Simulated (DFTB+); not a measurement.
## Geometry relaxation of CH3Cl2GeO

System: CH3Cl2GeO, multiplicity 2.
Method: GFN2-xTB, R-SCC, dispersion built in (DFTB+ 25.1).

The geometry: force field.

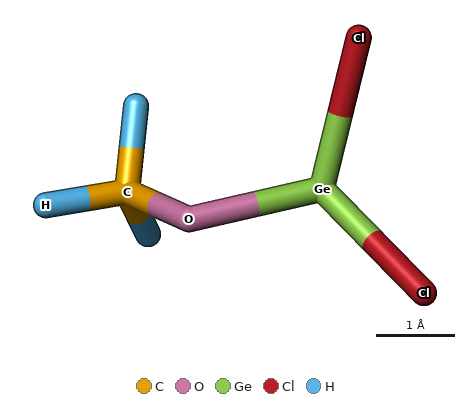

**Figure 1.** The input geometry (stick view, seen at a tilt). Sticks mark near contacts.

Input file (dftb_in.hsd)
```
Geometry = xyzFormat {
  <<< "geo.xyz"
}
Driver = GeometryOptimisation {
  Optimiser = Rational {}
  MaxSteps = 200
  Convergence {
    GradElem = 0.01
  }
  AppendGeometries = Yes
}
Hamiltonian = xTB {
  Method = "GFN2-xTB"
  SCCTolerance = 1e-08
  Filling = Fermi {
    Temperature [K] = 300
  }
  SpinPolarisation = Colinear {
    UnpairedElectrons = 1
  }
  SpinConstants {
    ShellResolvedSpin = No
    C = 0.0
    O = 0.0
    Ge = 0.0
    Cl = 0.0
    H = 0.0
  }
}
Analysis {
  PrintForces = Yes
}
Options {
  WriteResultsTag = Yes
}
ParserOptions {
  ParserVersion = 14
}
```

File geo.xyz
```
8

C     -0.176400    -0.829200     0.982500
O      0.175300     0.515900     0.640600
Ge     0.451500     0.559600    -1.145800
Cl    -1.301600     0.934500    -2.182600
Cl     1.892100     2.133800    -1.602700
H     -0.415700    -0.813400     2.061200
H      0.601300    -1.521300     0.743700
H     -1.134300    -1.037000     0.447400
```

Command:
```bash
dftb+ > dftb.out
```

The program's output
```
|  DFTB+ development version (commit: a23bfb2)

Reading input file 'dftb_in.hsd'
Parser version: 14

--------------------------------------------------------------------------------

Processed input in HSD format written to 'dftb_pin.hsd'

Starting initialization...
--------------------------------------------------------------------------------
OpenMP threads:              1
Chosen random seed:          10051968
Current stacksize:           unlimited
Mode:                        Geometry optimisation relaxation
Self consistent charges:     Yes
SCC-tolerance:                 0.100000E-07
Max. scc iterations:                    100
Shell resolved Hubbard:      Yes
Spin polarisation:           Yes
Nr. of up electrons:            16.000000
Nr. of down electrons:          15.000000
Periodic boundaries:         No
Electronic solver:           Relatively robust
Mixer:                       Broyden mixer
Mixing parameter:                  0.200000
Nr. of chrg. vec. in memory:            100
Max. SCC-cycles:                        100
Max. nr. of geometry steps:             200
tblite library version:      0.3.0
-> parametrization:          GFN2-xTB
-> repulsion:                Yes
-> dispersion:               Yes
-> halogen bonding:          No
-> electrostatics:           Yes
   -> isotropic:             Yes
   -> anisotropic:           Yes
   -> third-order:           Yes
Electronic temperature:              0.950045E-03 H      0.258520E-01 eV
Initial charges:             Set automatically (system chrg:   0.000E+00)
Included shells:             C:  s, p
                             O:  s, p
                            Ge:  s, p, d
                            Cl:  s, p, d
                             H:  s
Spin coupling constants:     C   1(s)-1(s):   0.000000E+00
                             C   1(s)-2(p):   0.000000E+00
                             C   2(p)-1(s):   0.000000E+00
                             C   2(p)-2(p):   0.000000E+00
                             O   1(s)-1(s):   0.000000E+00
                             O   1(s)-2(p):   0.000000E+00
                             O   2(p)-1(s):   0.000000E+00
                             O   2(p)-2(p):   0.000000E+00
                             Ge  1(s)-1(s):   0.000000E+00
                             Ge  1(s)-2(p):   0.000000E+00
                             Ge  1(s)-3(d):   0.000000E+00
                             Ge  2(p)-1(s):   0.000000E+00
                             Ge  2(p)-2(p):   0.000000E+00
                             Ge  2(p)-3(d):   0.000000E+00
                             Ge  3(d)-1(s):   0.000000E+00
                             Ge  3(d)-2(p):   0.000000E+00
                             Ge  3(d)-3(d):   0.000000E+00
                             Cl  1(s)-1(s):   0.000000E+00
                             Cl  1(s)-2(p):   0.000000E+00
                             Cl  1(s)-3(d):   0.000000E+00
                             Cl  2(p)-1(s):   0.000000E+00
                             Cl  2(p)-2(p):   0.000000E+00
                             Cl  2(p)-3(d):   0.000000E+00
                             Cl  3(d)-1(s):   0.000000E+00
                             Cl  3(d)-2(p):   0.000000E+00
                             Cl  3(d)-3(d):   0.000000E+00
                             H   1(s)-1(s):   0.000000E+00
Extra options:
                             Mulliken analysis
                             Force calculation
Force type                   original

--------------------------------------------------------------------------------

***  Geometry step: 0

 iSCC Total electronic   Diff electronic      SCC error
    1   -0.18781875E+02    0.00000000E+00    0.10024097E+01
    2   -0.16085964E+02   -0.18781875E+02    0.14486392E+01
    3   -0.18730692E+02    0.26959109E+01    0.50735772E+00
    4   -0.18892913E+02   -0.26447276E+01    0.14337760E+00
    5   -0.18900100E+02   -0.16222115E+00    0.18094857E+00
    6   -0.18901122E+02   -0.71873147E-02    0.12304079E+00
    7   -0.18901489E+02   -0.10213952E-02    0.21302451E-01
    8   -0.18901548E+02   -0.36766326E-03    0.15175305E-01
    9   -0.18901635E+02   -0.58472393E-04    0.10302398E-01
   10   -0.18901710E+02   -0.87376088E-04    0.79335878E-02
   11   -0.18901749E+02   -0.75336085E-04    0.36457404E-02
   12   -0.18901852E+02   -0.38754663E-04    0.14477745E-02
   13   -0.18901853E+02   -0.10259933E-03    0.70310727E-03
   14   -0.18901853E+02   -0.11528560E-05    0.56209377E-03
   15   -0.18901855E+02   -0.27473240E-06    0.61712791E-03
   16   -0.18901855E+02   -0.22376697E-05    0.11719329E-03
   17   -0.18901855E+02    0.20012456E-06    0.99163463E-04
   18   -0.18901855E+02   -0.23390548E-07    0.68687365E-04
   19   -0.18901855E+02    0.78824073E-07    0.19286559E-04
   20   -0.18901855E+02   -0.25873703E-08    0.82217594E-05
   21   -0.18901855E+02   -0.69750957E-07    0.39421249E-05
   22   -0.18901855E+02   -0.49298770E-08    0.18189499E-05
   23   -0.18901855E+02    0.90342986E-08    0.11195650E-05
   24   -0.18901855E+02    0.58645711E-09    0.24799962E-06
   25   -0.18901855E+02   -0.13846737E-08    0.13032031E-06
   26   -0.18901855E+02   -0.11688428E-09    0.34362159E-07
   27   -0.18901855E+02    0.34820147E-10    0.66197694E-08

Total Energy:                      -18.8450662727 H         -512.8003 eV
Extrapolated to 0K:                -18.8450662727 H         -512.8003 eV
Total Mermin free energy:          -18.8450662727 H         -512.8003 eV
Force related energy:              -18.8450662727 H         -512.8003 eV

total energy  -1.8845066E+01 H       energy change -1.8845066E+01 H
gradient norm  6.7789283E-02 H/a0    max. gradient  3.4746519E-02 H/a0
step length    0.0000000E+00 a0      max. step      0.0000000E+00 a0

--------------------------------------------------------------------------------

***  Geometry step: 1

 iSCC Total electronic   Diff electronic      SCC error
    1   -0.18904595E+02    0.00000000E+00    0.29198147E-01
    2   -0.18904642E+02   -0.27398370E-02    0.27638101E-01
    3   -0.18904684E+02   -0.47118546E-04    0.22181108E-01
    4   -0.18904725E+02   -0.41387998E-04    0.34422078E-02
    5   -0.18904726E+02   -0.41782634E-04    0.30143823E-02
    6   -0.18904725E+02   -0.78908446E-06    0.26419989E-02
    7   -0.18904716E+02    0.14237140E-05    0.11107206E-02
    8   -0.18904714E+02    0.84803533E-05    0.58485441E-03
    9   -0.18904711E+02    0.23430808E-05    0.35103500E-03
   10   -0.18904711E+02    0.29533469E-05    0.17814920E-03
   11   -0.18904711E+02    0.26867638E-06    0.11224887E-03
   12   -0.18904711E+02   -0.21333950E-06    0.41877345E-04
   13   -0.18904711E+02   -0.32333484E-06    0.15418434E-04
   14   -0.18904712E+02   -0.15722708E-06    0.62491258E-05
   15   -0.18904712E+02   -0.15915675E-06    0.25366793E-05
   16   -0.18904712E+02   -0.47326104E-07    0.12501024E-05
   17   -0.18904712E+02   -0.16630338E-07    0.21993914E-06
   18   -0.18904712E+02   -0.12836825E-07    0.12033129E-06
   19   -0.18904712E+02    0.97916697E-09    0.93204579E-07
   20   -0.18904712E+02    0.33270808E-09    0.21021752E-07
   21   -0.18904712E+02    0.10838797E-08    0.24198279E-08

Total Energy:                      -18.8485549903 H         -512.8953 eV
Extrapolated to 0K:                -18.8485549903 H         -512.8953 eV
Total Mermin free energy:          -18.8485549903 H         -512.8953 eV
Force related energy:              -18.8485549903 H         -512.8953 eV

total energy  -1.8848555E+01 H       energy change -3.4887175E-03 H
gradient norm  4.0963304E-02 H/a0    max. gradient  2.6405147E-02 H/a0
step length    6.7480596E-02 a0      max. step      3.4588296E-02 a0

--------------------------------------------------------------------------------

***  Geometry step: 2

 iSCC Total electronic   Diff electronic      SCC error
    1   -0.18908130E+02    0.00000000E+00    0.63461143E-01
    2   -0.18908258E+02   -0.34182959E-02    0.54890760E-01
    3   -0.18908326E+02   -0.12758554E-03    0.42925715E-01
    4   -0.18908373E+02   -0.68060697E-04    0.61286957E-02
    5   -0.18908373E+02   -0.46990920E-04    0.57154581E-02
    6   -0.18908371E+02   -0.11676417E-06    0.46257674E-02
    7   -0.18908364E+02    0.18241798E-05    0.20302804E-02
    8   -0.18908363E+02    0.67477373E-05    0.12994433E-02
    9   -0.18908361E+02    0.87911416E-06    0.65948368E-03
   10   -0.18908362E+02    0.20267691E-05    0.37276135E-03
   11   -0.18908361E+02   -0.30862246E-06    0.18178272E-03
   12   -0.18908361E+02    0.83841250E-07    0.10304564E-03
   13   -0.18908362E+02   -0.10774425E-07    0.31165851E-04
   14   -0.18908362E+02   -0.35162590E-06    0.13791364E-04
   15   -0.18908362E+02   -0.32306323E-06    0.91665097E-05
   16   -0.18908362E+02   -0.71968742E-07    0.26590438E-05
   17   -0.18908362E+02   -0.92291415E-07    0.43278841E-06
   18   -0.18908362E+02   -0.26745802E-07    0.33939999E-06
   19   -0.18908362E+02    0.14952306E-09    0.24496825E-06
   20   -0.18908362E+02    0.22403412E-09    0.38268834E-07
   21   -0.18908362E+02    0.29962024E-08    0.23995670E-08

Total Energy:                      -18.8515143852 H         -512.9758 eV
Extrapolated to 0K:                -18.8515143852 H         -512.9758 eV
Total Mermin free energy:          -18.8515143852 H         -512.9758 eV
Force related energy:              -18.8515143852 H         -512.9758 eV

total energy  -1.8851514E+01 H       energy change -2.9593950E-03 H
gradient norm  2.9037290E-02 H/a0    max. gradient  1.2980347E-02 H/a0
step length    1.0894034E-01 a0      max. step      6.8258859E-02 a0

--------------------------------------------------------------------------------

***  Geometry step: 3

 iSCC Total electronic   Diff electronic      SCC error
    1   -0.18909779E+02    0.00000000E+00    0.51956147E-01
    2   -0.18909818E+02   -0.14166893E-02    0.42012805E-01
    3   -0.18909809E+02   -0.38983039E-04    0.31097430E-01
    4   -0.18909788E+02    0.93881165E-05    0.43484361E-02
    5   -0.18909790E+02    0.20588688E-04    0.41470915E-02
    6   -0.18909790E+02   -0.15844521E-05    0.32864115E-02
    7   -0.18909790E+02   -0.48637549E-07    0.13811309E-02
    8   -0.18909790E+02   -0.49261635E-06    0.96596730E-03
    9   -0.18909792E+02   -0.34861147E-06    0.48066233E-03
   10   -0.18909792E+02   -0.11562443E-05    0.31509371E-03
   11   -0.18909792E+02   -0.54842033E-06    0.19582645E-03
   12   -0.18909792E+02    0.82467544E-07    0.12547040E-03
   13   -0.18909792E+02    0.10815156E-06    0.31056242E-04
   14   -0.18909792E+02    0.70246202E-07    0.11432566E-04
   15   -0.18909792E+02   -0.25725664E-06    0.44822467E-05
   16   -0.18909792E+02   -0.12128942E-06    0.23066041E-05
   17   -0.18909792E+02   -0.33016132E-07    0.39227528E-06
   18   -0.18909792E+02   -0.22750068E-07    0.23050947E-06
   19   -0.18909792E+02   -0.31391068E-09    0.19870565E-06
   20   -0.18909792E+02    0.14637536E-09    0.28961852E-07
   21   -0.18909792E+02    0.20944917E-08    0.37784412E-08

Total Energy:                      -18.8528969157 H         -513.0134 eV
Extrapolated to 0K:                -18.8528969157 H         -513.0134 eV
Total Mermin free energy:          -18.8528969157 H         -513.0134 eV
Force related energy:              -18.8528969157 H         -513.0134 eV

total energy  -1.8852897E+01 H       energy change -1.3825305E-03 H
gradient norm  2.6123944E-02 H/a0    max. gradient  1.1027745E-02 H/a0
step length    8.5747187E-02 a0      max. step      5.4797097E-02 a0

--------------------------------------------------------------------------------

***  Geometry step: 4

 iSCC Total electronic   Diff electronic      SCC error
    1   -0.18910512E+02    0.00000000E+00    0.50109960E-01
    2   -0.18910505E+02   -0.71919679E-03    0.39031538E-01
    3   -0.18910425E+02    0.67852408E-05    0.26439195E-01
    4   -0.18910353E+02    0.79472891E-04    0.38943933E-02
    5   -0.18910353E+02    0.72096710E-04    0.34809375E-02
    6   -0.18910353E+02   -0.97535189E-07    0.26345102E-02
    7   -0.18910357E+02   -0.55202836E-07    0.12549701E-02
    8   -0.18910357E+02   -0.35785168E-05    0.10288753E-02
    9   -0.18910361E+02   -0.19821094E-07    0.40111399E-03
   10   -0.18910361E+02   -0.36300126E-05    0.28178310E-03
   11   -0.18910361E+02   -0.81931854E-06    0.20809416E-03
   12   -0.18910361E+02   -0.33053318E-07    0.10646950E-03
   13   -0.18910361E+02    0.25920752E-06    0.32052079E-04
   14   -0.18910361E+02    0.15662549E-06    0.11449469E-04
   15   -0.18910361E+02   -0.19221003E-06    0.57364886E-05
   16   -0.18910361E+02   -0.11364157E-06    0.28237767E-05
   17   -0.18910361E+02   -0.50289074E-07    0.37622831E-06
   18   -0.18910361E+02   -0.28720944E-07    0.22311073E-06
   19   -0.18910361E+02   -0.10273027E-08    0.19394166E-06
   20   -0.18910361E+02    0.11751666E-09    0.21586126E-07
   21   -0.18910361E+02    0.17540636E-08    0.56376142E-08

Total Energy:                      -18.8539618122 H         -513.0424 eV
Extrapolated to 0K:                -18.8539618122 H         -513.0424 eV
Total Mermin free energy:          -18.8539618122 H         -513.0424 eV
Force related energy:              -18.8539618122 H         -513.0424 eV

total energy  -1.8853962E+01 H       energy change -1.0648966E-03 H
gradient norm  1.9452435E-02 H/a0    max. gradient  8.1962420E-03 H/a0
step length    9.5357909E-02 a0      max. step      5.4614809E-02 a0

Geometry converged

--------------------------------------------------------------------------------
--------------------------------------------------------------------------------
SCC                                    +       0.16 ( 88.3%)       0.21 ( 90.6%)
Post-SCC processing                    +       0.01 (  6.4%)       0.01 (  5.6%)
--------------------------------------------------------------------------------
Missing                                +       0.01 (  5.3%)       0.01 (  3.8%)
Total                                  =       0.18 (100.0%)       0.23 (100.0%)
--------------------------------------------------------------------------------
```

Trajectory as extended XYZ (Å, eV, eV/Å), 5 frames, from step=0 to step=4
```
8
Properties=species:S:1:pos:R:3 step=0 energy=-512.80038
C    -0.1764   -0.8292    0.9825
O     0.1753    0.5159    0.6406
Ge    0.4515    0.5596   -1.1458
Cl   -1.3016    0.9345   -2.1826
Cl    1.8921    2.1338   -1.6027
H    -0.4157   -0.8134    2.0612
H     0.6013   -1.5213    0.7437
H    -1.1343   -1.0370    0.4474
8
Properties=species:S:1:pos:R:3 step=1 energy=-512.89531
C    -0.1947   -0.8172    0.9895
O     0.1763    0.5111    0.6430
Ge    0.4695    0.5568   -1.1504
Cl   -1.3148    0.9386   -2.1878
Cl    1.8918    2.1366   -1.6018
H    -0.4125   -0.8148    2.0575
H     0.6046   -1.5264    0.7436
H    -1.1280   -1.0418    0.4508
8
Properties=species:S:1:pos:R:3 step=2 energy=-512.97584
C    -0.2138   -0.8043    0.9970
O     0.1787    0.5037    0.6462
Ge    0.5056    0.5509   -1.1626
Cl   -1.3409    0.9470   -2.1973
Cl    1.8918    2.1441   -1.5996
H    -0.4080   -0.8169    2.0568
H     0.5997   -1.5284    0.7476
H    -1.1210   -1.0532    0.4561
8
Properties=species:S:1:pos:R:3 step=3 energy=-513.01346
C    -0.2203   -0.7992    1.0007
O     0.1820    0.4995    0.6460
Ge    0.5346    0.5457   -1.1755
Cl   -1.3615    0.9541   -2.2040
Cl    1.8928    2.1530   -1.5974
H    -0.4055   -0.8182    2.0614
H     0.5899   -1.5272    0.7538
H    -1.1198   -1.0648    0.4592
8
Properties=species:S:1:pos:R:3 step=4 energy=-513.04244
C    -0.2215   -0.7984    1.0039
O     0.1875    0.4960    0.6411
Ge    0.5635    0.5398   -1.1927
Cl   -1.3818    0.9617   -2.2096
Cl    1.8951    2.1663   -1.5944
H    -0.4037   -0.8187    2.0703
H     0.5753   -1.5247    0.7632
H    -1.1222   -1.0791    0.4624
```

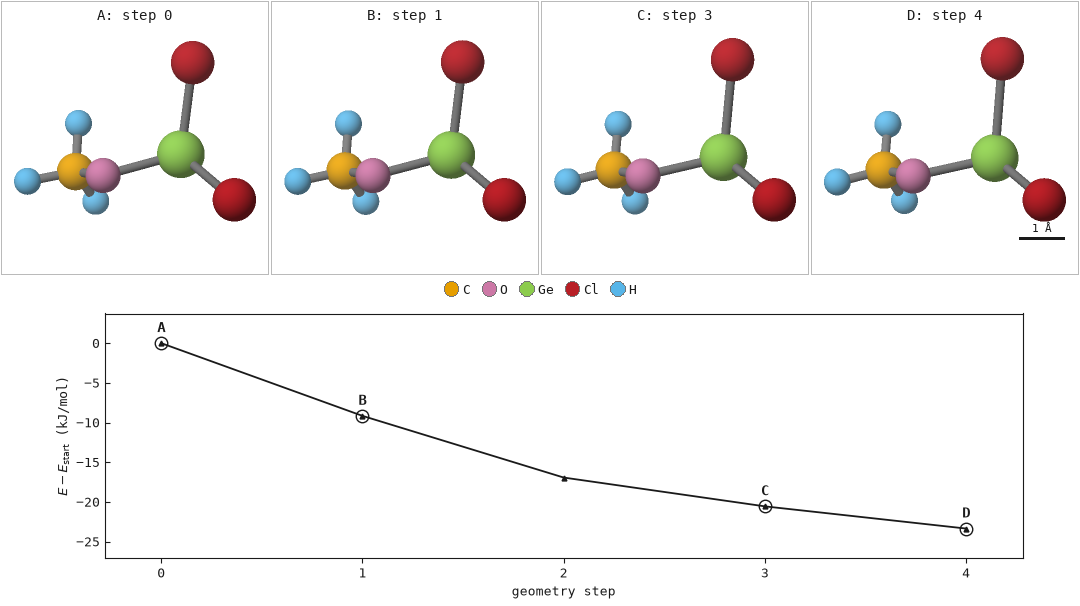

**Figure 2.** Frames of the relaxation (ball-and-stick view, seen at a tilt) above the curves, on which the letters mark them (steps are counted from 0).

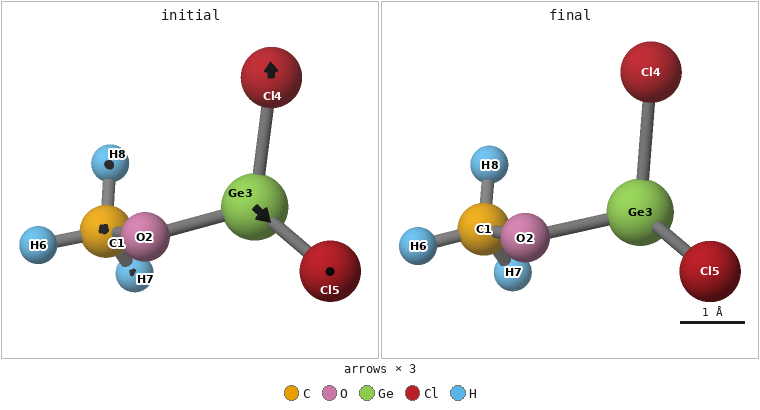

**Figure 3.** Before (left) and after (right) the relaxation, at one scale (ball-and-stick view, seen at a tilt). The black arrows give the displacements, magnified 3 times. The atom that moves furthest after the best rigid fit is Ge3 (0.12 Å). Largest moves by element: Ge 0.12 Å, Cl 0.09 Å, C 0.06 Å, H 0.05 Å, O 0.02 Å. Distances before and after: Ge3–Cl4 2.071 → 2.235 Å, O2–Ge3 1.808 → 1.873 Å, Ge3–Cl5 2.182 → 2.140 Å, C1–H7 1.068 → 1.105 Å. Among the angles that change: O2–Ge3–Cl4 111.7° → 106.0°, O2–C1–H8 105.7° → 110.5°, H6–C1–H7 112.7° → 108.9°. The energy falls by 23.4 kJ/mol in 4 geometry steps. (Atoms are counted from 1 in the order of the input.)

Summary

| quantity | value |
| --- | --- |
| outcome | converged |
| total energy | −18.853962 hartree |
| basis functions | 38 |
| largest force | 0.457 eV/Å |
| dipole moment | 2.80 D |
| hardware | 1 thread of Intel Xeon @ 2.70GHz, 189 GiB of memory available, shared host |
| peak memory | 0.07 GiB |

Remarks

Settings chosen away from the usual ones: gtol. These settings are looser than, or depart from, a standard set-up, so the numbers are not reference values for this system. Further notes kept with the run: no spin polarisation.

Run time: the DFTB+ run behind this (8 atoms in its input) took 0.3 s on one thread of Intel Xeon at 2.7 GHz. The machine was shared with other jobs, which can slow a run.
